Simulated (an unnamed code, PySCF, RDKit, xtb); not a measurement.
**C2H7LiO2Si: from the formula to a structure**

Only the formula C2H7LiO2Si is given. Aim: find the structure of lowest free energy at 298.15 K, then its properties.

Plan: many cheap relaxations first (GFN2-xTB), then density-functional screening, relaxation at BLYP-D3(BJ)/def2-SVP, vibrations and a final energy. The numbers are computed, not measured.

4 further runs of the same task are left out: 4 set aside as unsound or not needed.

## (1) Drawing up candidates

All bonding patterns within simple valence rules are listed by program: one Lewis structure each, at most two rings and one unusual centre or charged pair. O–O, O–halogen and N–halogen bonds and N–N–N chains are not drawn. That gives 84 candidates.

c005 [Li][O]COC[SiH3]; c006 [Li][O]C[Si@H](C)O; c023 [Li][C@H](O)[SiH2]OC; c030 [Li][CH2][C@H](O)O[SiH3]; c061 [Li][Si@@H](O)[C@H](C)O; c062 [Li][C@H](O)CO[SiH3]; c072 [Li][CH2]OCO[SiH3]; c075 [Li][Si@](C)(O)OC; c080 [Li][O][SiH2]OCC; c092 [Li][Si@H](CO)OC; c102 [Li][SiH2][C@H](O)OC; c112 [Li][C@H]([SiH3])OCO; c117 [Li][CH2]O[SiH2]OC; c138 [Li][CH2][SiH2]OCO; c144 [Li][C@@H](O)[C@H](O)[SiH3]; c159 [Li][CH2][SiH2]C(O)O; c170 [Li][O][C@H](C)[SiH2]O; c191 [Li][SiH2]OCCO; c217 [Li][SiH](OC)OC; c271 [Li][O][C@H]([SiH3])CO; c293 [Li][O]C[SiH2]OC; c299 [Li][C@H](O)C[SiH2]O; c305 [Li][CH2]O[SiH2]CO; c333 [Li][O]CO[SiH2]C; c339 [Li][O]C[SiH2]CO; c345 [Li][C@H](O)OC[SiH3]; c372 [Li][SiH2]O[C@H](C)O; c380 [Li][SiH2]CC(O)O; c404 [Li][SiH](CO)CO; c431 [Li][CH2][C@H](O)[SiH2]O; c440 [Li][Si@H](O)CCO; c450 [Li][CH2][Si@H](O)OC; c459 [Li][C@H]([SiH3])C(O)O; c466 [Li][O][Si@H](O)CC; c469 [Li][O]C[C@H](O)[SiH3]; c481 [Li][C@H](O)[C@H](O)[SiH3]; c485 [Li][CH2]OC[SiH2]O; c488 [Li][Si@H](O)[C@H](C)O; c509 [Li][C@](O)([SiH3])CO; c511 [Li][Si@H](C)C(O)O; and 44 more.

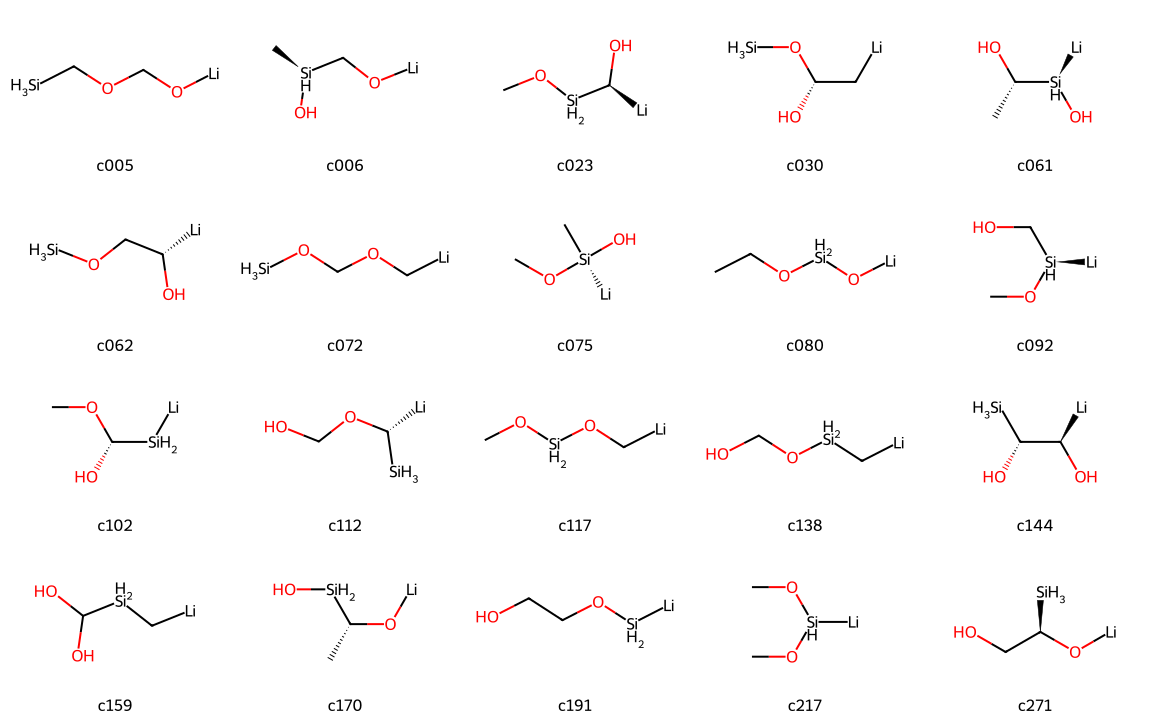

Structural formulas of the candidates (the first 20).

Candidates are built by distance geometry, with a force field where one applies, in up to four conformers (letters a to d).

## (2) First filter: tight binding

All 164 starts are relaxed the same way. One of them, c977b (enumerated, embedded by distance geometry and UFF), in full:

Contents of start.xyz:

```xyz
13
c977b
C     -1.688157     0.127861    -0.288205
C     -0.911687    -0.189146     1.035699
Li    -3.636327    -0.354089     0.087606
O     -1.458550     0.595015     2.072393
O     -1.617255     1.503169    -0.648355
Si    -0.242167     1.780564    -1.641179
H     -1.335822    -0.598632    -1.096855
H      0.176622     0.019053     0.876838
H     -1.002389    -1.225602     1.293566
H     -1.025690     1.496989     2.002900
H     -0.216594     3.215551    -2.059417
H      1.024061     1.444943    -0.962632
H     -0.365248     0.941782    -2.893223
```

Launch:

```sh
xtb start.xyz --gfn 2 --opt
```

The log of the run, shortened:

```text
* xtb version 6.7.1
[...]
          :  # basis functions                  37          :
[...]
          :  # electrons                        32          :
[...]
          :  Hamiltonian                  GFN2-xTB          :
[...]
          :  net charge                          0          :
          :  unpaired electrons                  0          :
[...]
   *** convergence criteria satisfied after 14 iterations ***
[...]
   *** GEOMETRY OPTIMIZATION CONVERGED AFTER 44 ITERATIONS ***
[...]
   *** convergence criteria satisfied after 3 iterations ***
[...]
         ::                     SUMMARY                     ::
         :::::::::::::::::::::::::::::::::::::::::::::::::::::
         :: total energy             -18.016771531555 Eh    ::
         :: gradient norm              0.000503125375 Eh/a0 ::
         :: HOMO-LUMO gap              3.059253768996 eV    ::
         ::.................................................::
         :: SCC energy               -18.156971190151 Eh    ::
         :: -> isotropic ES            0.077441192673 Eh    ::
         :: -> anisotropic ES          0.004662385653 Eh    ::
         :: -> anisotropic XC          0.000965137794 Eh    ::
         :: -> dispersion             -0.008088996652 Eh    ::
         :: repulsion energy           0.140199658596 Eh    ::
         :: add. restraining           0.000000000000 Eh    ::
         :: total charge              -0.000000000000 e     ::
         :::::::::::::::::::::::::::::::::::::::::::::::::::::
[...]
        16        2.0000           -0.3030995              -8.2478 (HOMO)
        17                         -0.1906740              -5.1885 (LUMO)
[...]
          | TOTAL ENERGY              -18.016771531555 Eh   |
          | GRADIENT NORM               0.000503125375 Eh/α |
          | HOMO-LUMO GAP               3.059253768996 eV   |
           -------------------------------------------------
[...]
```

## (3) The minima found

164 of the 164 relaxations converged; 14 ended on a minimum already found. 150 distinct structures remain, the lowest 22 here:

| label | start | SMILES after | spin | energy (kcal/mol) | note |
| --- | --- | --- | --- | --- | --- |
| c080a | drawn | [CH3][CH2][O]1[Li][O][SiH2]1 ‡ | singlet | 0.0 | bonds changed |
| c080b | drawn | [Li][O][SiH2]OCC | singlet | 4.3 |  |
| c466b | drawn | [Li][O][Si@H](O)CC | singlet | 9.9 |  |
| c514a | drawn | [CH3][O]1[Li][O][SiH]1[CH3] ‡ | singlet | 10.3 | bonds changed |
| c466a | drawn | [Li][O][Si@H](O)CC | singlet | 10.8 |  |
| c552b | drawn | [CH3][Si]1([CH3])[O][Li][OH]1 ‡ | singlet | 12.4 | bonds changed |
| c514b | drawn | [Li][O][Si@H](C)OC | singlet | 14.5 |  |
| c552a | drawn | [Li][O][Si](C)(C)O | singlet | 16.0 |  |
| c905a | drawn | [CH3][CH]12[O][Li]1[O]2[SiH3] ‡ | singlet | 24.2 | bonds changed |
| c917a | drawn | [CH3][CH]1[OH][Li][O][SiH2]1 ‡ | singlet | 30.2 | bonds changed |
| c333a | drawn | [CH3][SiH2][O]1[Li]2[O][CH2]21 ‡ | singlet | 35.3 | bonds changed |
| c333b | drawn | [CH3][SiH2][O]1[Li][O][CH2]1 ‡ | singlet | 36.7 | bonds changed |
| c713b | drawn | [CH3][SiH]1[CH2][OH][Li][O]1 ‡ | singlet | 40.0 | bonds changed |
| c730b | drawn | [SiH3][O]1[CH2][CH2]2[O][Li]21 ‡ | singlet | 40.3 | bonds changed |
| c917b | drawn | [Li][O][SiH2][C@H](C)O | singlet | 44.4 |  |
| c952b | drawn | [Li][O]CC[SiH2]O | singlet | 45.0 |  |
| c935b | drawn | [Li][O][SiH2]CCO | singlet | 45.1 |  |
| c730a | drawn | [Li][O]CCO[SiH3] | singlet | 45.3 |  |
| c605a | drawn | [CH3][CH2][O]1[Li][OH][SiH]1 ‡ | singlet | 45.4 | bonds changed |
| c935a | drawn | [Li][O][SiH2]CCO | singlet | 45.5 |  |
| c870a | drawn | [CH3][CH2][Si]1[OH][Li][OH]1 ‡ | singlet | 45.7 | bonds changed |
| c605b | drawn | [Li][O]([CH2][CH3])[SiH][OH] ‡ | singlet | 46.1 | bonds changed |

‡ marks the bonded skeleton alone, with all bonds drawn single: no Lewis structure was assigned that passes a check against the bond lengths.

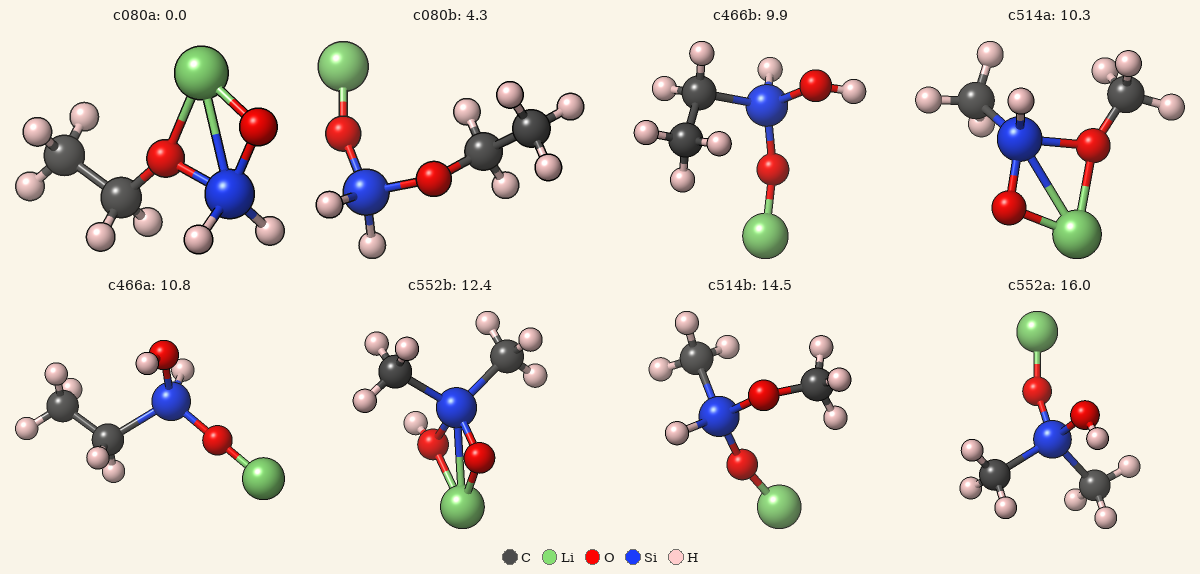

The 8 lowest minima that did not fall apart, with their GFN2-xTB energies in kcal/mol.

## (4) Screening with a density functional

A choice of the minima (the low ones first, few conformers of a pattern, up to a cap) and the lowest that fell apart get a single point at r2SCAN-D4/def2-SVP on the tight-binding geometry, and one at HF/STO-3G for comparison. The lowest singlets are also tried as triplets at the same geometry (label ending in t). The first, c080a:

Contents of input.yaml:

```yaml
crystal:
  periodic: [false, false, false]
  atoms:
    - {symbol: C, position_ang: [-1.047037, -0.163923, 0.331303]}
    - {symbol: C, position_ang: [-0.303735, 0.003965, 1.648235]}
    - {symbol: Li, position_ang: [-1.817597, 3.014205, -0.027423]}
    - {symbol: O, position_ang: [-2.480571, 2.732647, -1.604694]}
    - {symbol: O, position_ang: [-1.498574, 1.065276, -0.143667]}
    - {symbol: Si, position_ang: [-2.220989, 1.195286, -1.688862]}
    - {symbol: H, position_ang: [-1.214808, 0.728817, -2.647495]}
    - {symbol: H, position_ang: [-3.386099, 0.307065, -1.678447]}
    - {symbol: H, position_ang: [-1.902293, -0.840075, 0.475423]}
    - {symbol: H, position_ang: [-0.378808, -0.623377, -0.409615]}
    - {symbol: H, position_ang: [0.553577, 0.658746, 1.506123]}
    - {symbol: H, position_ang: [0.043520, -0.959429, 2.012090]}
    - {symbol: H, position_ang: [-0.964234, 0.445526, 2.391906]}
basis:
  gaussian:
    orbitals: def2-SVP
hamiltonian:
  xc: {name: r2SCAN}
  dispersion: d4
scf:
  lower_state_search: "off"
```

Launch:

```sh
dft run input.yaml --threads 2 --pin off --max-ram 4350MiB --events-out events.jsonl --progress --plain --runs-dir runs
```

The log of the run, shortened:

```text
Warning: RAYON_NUM_THREADS=2 ignored (pool sized by the plan → 2); use --threads N
Functional definition: r2SCAN
  name "r2SCAN"
[...]
1340 factors; their error is unknown
[...]
mean field -14356.27327018 eV, -527.5833116474 hartree, gradient 3.8e-6 eV, S^2 0.000000; 0 other end points of the search recorded, 0 dependent functions left out
reference -14356.27330330 eV, -527.5833128646 hartree; 26, 26 occupied and 92, 92 virtual orbitals, 1340 factors
Total energy: -14356.34146165 eV, -527.5858176378 hartree
Checks for a lower state left out: stability, starts, cluster_reference, orbital_swaps, neighbouring_geometries, increment
```

Wall time 11 s (2 threads of AMD EPYC (Zen 3), shared host).

Relative energies in kcal/mol, each column from its lowest structure that stays in one piece:

| label | SMILES | spin | GFN2-xTB | HF/STO-3G | r2SCAN-D4/def2-SVP |
| --- | --- | --- | --- | --- | --- |
| c552b | [CH3][Si]1([CH3])[O][Li][OH]1 ‡ | singlet | 12.4 | 0.0 | 0.0 |
| c552a | [Li][O][Si](C)(C)O | singlet | 16.0 | 13.5 | 7.2 |
| c466b | [Li][O][Si@H](O)CC | singlet | 9.9 | 28.6 | 18.9 |
| c466a | [Li][O][Si@H](O)CC | singlet | 10.8 | 26.9 | 19.5 |
| c514a | [CH3][O]1[Li][O][SiH]1[CH3] ‡ | singlet | 10.3 | 11.6 | 21.5 |
| c514b | [Li][O][Si@H](C)OC | singlet | 14.5 | 25.4 | 28.1 |
| c080a | [CH3][CH2][O]1[Li][O][SiH2]1 ‡ | singlet | 0.0 | 21.1 | 29.5 |
| c080b | [Li][O][SiH2]OCC | singlet | 4.3 | 37.4 | 35.5 |
| c713b | [CH3][SiH]1[CH2][OH][Li][O]1 ‡ | singlet | 40.0 | 18.0 | 42.9 |
| c917a | [CH3][CH]1[OH][Li][O][SiH2]1 ‡ | singlet | 30.2 | 29.2 | 50.0 |
| c333b | [CH3][SiH2][O]1[Li][O][CH2]1 ‡ | singlet | 36.7 | 33.1 | 58.7 |
| c333a | [CH3][SiH2][O]1[Li]2[O][CH2]21 ‡ | singlet | 35.3 | 32.0 | 58.9 |
| c905a | [CH3][CH]12[O][Li]1[O]2[SiH3] ‡ | singlet | 24.2 | 40.8 | 63.1 |
| c552at | [Li][O][Si](C)(C)O | triplet | – | – | 113.4 |
| c552bt | [CH3][Si]1([CH3])[O][Li][OH]1 ‡ | triplet | – | – | 119.5 |
| c466bt | [Li][O][Si@H](O)CC | triplet | – | – | 122.5 |

‡ marks the bonded skeleton alone, with all bonds drawn single: no Lewis structure was assigned that passes a check against the bond lengths.

## (5) Refinement at BLYP-D3(BJ)/def2-SVP

4 candidates are relaxed at BLYP-D3(BJ)/def2-SVP (chosen among the lowest in one piece). The first, c552b:

Contents of input.yaml:

```yaml
crystal:
  periodic: [false, false, false]
  atoms:
    - symbol: C
      position_ang: [0.161530, 0.165523, -0.709639]
    - symbol: C
      position_ang: [-0.463563, 2.087172, 1.670415]
    - symbol: Li
      position_ang: [-3.602320, 1.073584, -0.392844]
    - symbol: O
      position_ang: [-2.503244, 0.199831, 0.606455]
    - symbol: O
      position_ang: [-1.999354, 2.130896, -0.811653]
    - symbol: Si
      position_ang: [-1.214946, 1.029084, 0.279535]
    - symbol: H
      position_ang: [1.015617, 0.810893, -0.889229]
    - symbol: H
      position_ang: [-0.213952, -0.175318, -1.669078]
    - symbol: H
      position_ang: [0.512855, -0.704050, -0.168002]
    - symbol: H
      position_ang: [0.017202, 1.452887, 2.405560]
    - symbol: H
      position_ang: [0.278288, 2.790789, 1.304578]
    - symbol: H
      position_ang: [-1.240189, 2.649134, 2.178877]
    - symbol: H
      position_ang: [-1.424061, 2.799015, -1.184082]
basis:
  gaussian:
    orbitals: def2-SVP
relax:
  f_tol: 0.003
scf:
  lower_state_search: "off"
hamiltonian:
  xc: {name: BLYP}
  dispersion: d3bj
```

Launch:

```sh
dft run input.yaml --threads 2 --pin off --max-ram 4350MiB --events-out events.jsonl --progress --plain --runs-dir runs
```

The log of the run, shortened:

```text
Warning: RAYON_NUM_THREADS=2 ignored (pool sized by the plan → 2); use --threads N
[...]
Functional definition: BLYP
  name "BLYP"
[...]
1340 factors; their error is unknown
[...]
mean field -14359.13718868 eV, -527.6885587112 hartree, gradient 1.9e-6 eV, S^2 0.000000; 0 other end points of the search recorded, 0 dependent functions left out
[...]
reference -14359.13763003 eV, -527.6885749304 hartree; 26, 26 occupied and 92, 92 virtual orbitals, 1340 factors
[...]
Atom 9 at     0.020203     1.374784     2.429628 Å, force    -0.000032    -0.000289     0.000256 eV/Å
Atom 10 at     0.312774     2.746153     1.318184 Å, force     0.000210     0.000177    -0.000071 eV/Å
Atom 11 at    -1.244162     2.624945     2.213769 Å, force    -0.000248     0.000151    -0.000104 eV/Å
Atom 12 at    -1.499238     2.894240    -1.265504 Å, force     0.001111    -0.000920     0.000764 eV/Å
Dipole moment:    -0.316425     0.594963    -0.550827 e Å
Checks for a lower state left out: stability, starts, cluster_reference, orbital_swaps, neighbouring_geometries, increment
```

Wall time 90 s (2 threads of AMD EPYC (Zen 3), shared host).

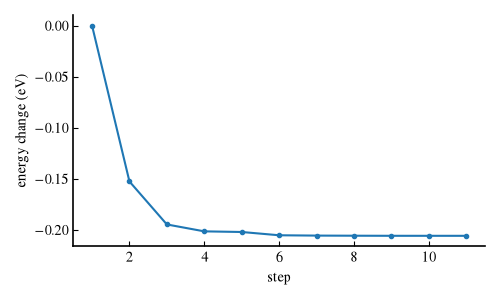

Energy along the run, all evaluated steps.

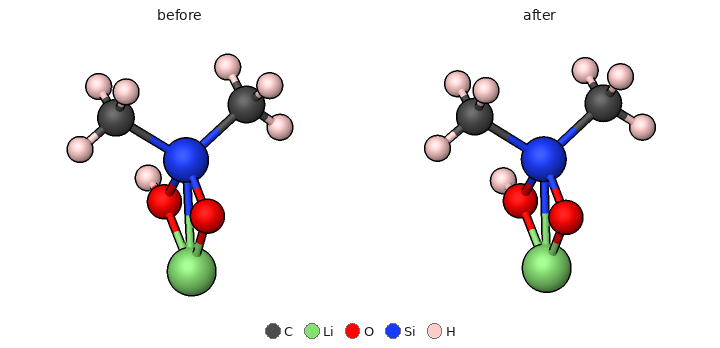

Before and after, at one scale.

After the run. Bond lengths: Li3–O4 1.753 Å, Li3–O5 1.888 Å, C1–Si6 1.894 Å, C2–Si6 1.894 Å, O4–Si6 1.617 Å, O5–Si6 1.794 Å, C1–H7 1.111 Å, C1–H8 1.109 Å, C1–H9 1.110 Å, C2–H10 1.110 Å, C2–H11 1.111 Å, C2–H12 1.109 Å, O5–H13 0.973 Å. Some angles: Li3–O4–Si6 92.6°, O4–Li3–O5 88.3°, Li3–O5–Si6 82.9°, C1–Si6–C2 109.5°, C1–Si6–O4 117.9°, C1–Si6–O5 106.7°.

(Continued in part 2 of 3.)
